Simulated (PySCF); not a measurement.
Input

```
{"job": {"kind": "nmr", "xc": "PBE0", "basis": "pcSseg-1"}, "charge": 0, "multiplicity": 1}
N     -2.741597     0.172337    -0.258796
C     -1.412670    -0.043304     0.079392
C     -0.914640    -0.829961     1.083410
O      0.433798    -0.859345     1.038199
C      0.828104    -0.084383     0.002240
Si     2.664371     0.075640    -0.311508
C     -0.275015     0.439507    -0.617329
H     -2.900549     1.047715    -0.735143
H     -3.388475     0.024065     0.501590
H     -1.398229    -1.400293     1.850946
H      2.829148     0.962784    -1.463509
H      3.315551     0.648166     0.869667
H      3.235300    -1.243209    -0.592492
H     -0.275776     1.089808    -1.468835
```

Command:

```sh
OMP_NUM_THREADS=1 python probes_run.py task.json out
```

Geometry: GFN2-xTB.

Method: PBE0/pcSseg-1, SCF density, gas phase, non-relativistic in PySCF.

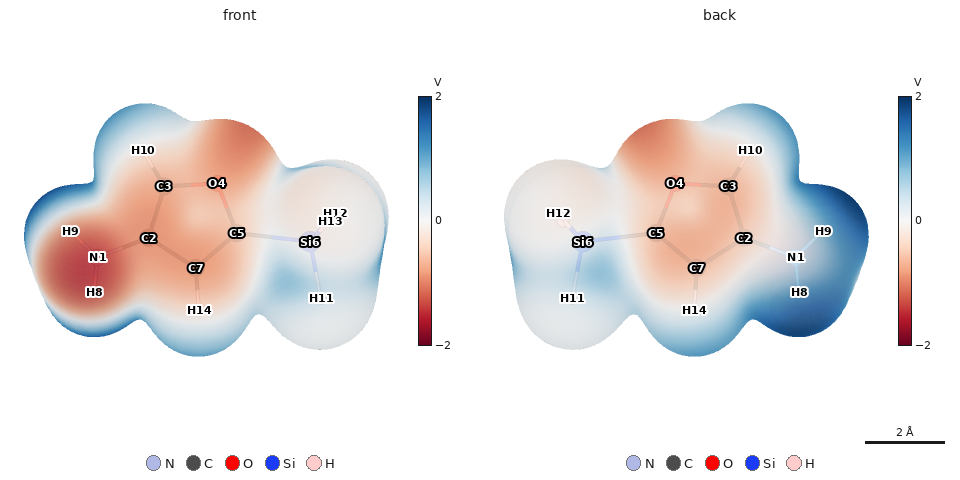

C4H7NOSi (SMILES Nc1coc([SiH3])c1). The molecular electrostatic potential painted on the density surface at 0.002 e/bohr³, seen from the front and from behind; the colour scale runs from red (negative) to blue (positive).

Where is the surface potential most negative and most positive?

The most negative region (about −1.4 V) lies over N1, the most positive (about +1.9 V) over H8 and H9. N1 is a likely acceptor of a hydrogen bond.

How polar is the molecule by this calculation?

Its dipole moment is 2.21 D.

The PBE0/pcSseg-1 NMR shielding run behind this (14 atoms in its input) took 43 s of wall time on one thread of Intel Xeon at 2.7 GHz, with a peak memory of 0.73 GiB. The host was shared with other jobs.
